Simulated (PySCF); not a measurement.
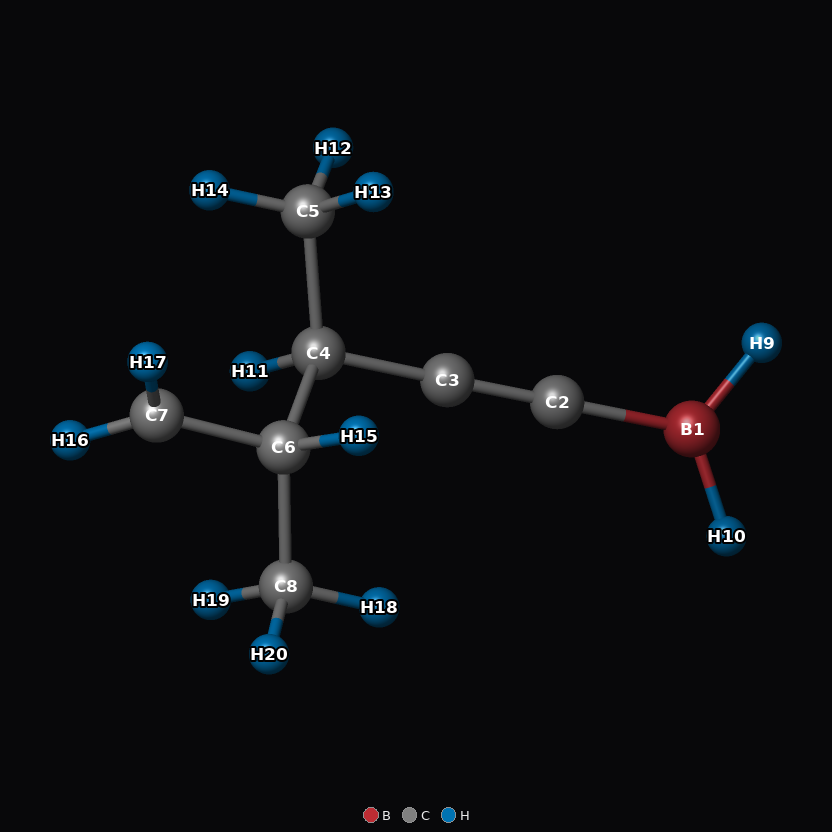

Charge 0, doublet. The geometry was computed by an optimisation with GFN2-xTB. No frequency run is at hand to confirm it as a minimum. Method: UKS B3LYP, pcH-1 on B C H, non-relativistic (PySCF 2.14.0). Fermi-contact and spin-dipolar terms alone, no spin-orbit part.

### Which nucleus has the largest dipolar (anisotropic) hyperfine coupling?

13C at C7: principal values −80.8, −80.1, 160.9 MHz.

List the isotropic and dipolar parts for the nuclei with the largest dipolar parts, one of each equivalent set.

```tsv
atom	isotope	a_iso (MHz)	dipolar part (MHz)
C7	13C	90.4	−80.8, −80.1, 160.9
H17	1H	−63.4	−39.2, 0.0, 39.2
H16	1H	−62.4	−38.9, −0.3, 39.2
C4	13C	75.9	−5.8, −5.3, 11.1
H14	1H	1.8	−6.6, −3.1, 9.7
H15	1H	13.2	−5.4, −4.0, 9.4
H20	1H	−2.0	−5.0, −2.3, 7.3
H11	1H	−4.6	−4.8, −2.3, 7.0
```

The geometry is semi-empirical. Around B such bond lengths and angles can be off by a tenth of an ångström or more and by several degrees, and values that hang on the shape move with them.

The PySCF run behind this (20 atoms in its input) took 1.8 min (wall time) on one thread of Arm Neoverse V2, with a peak memory of 1 GiB. The host was shared with other jobs.
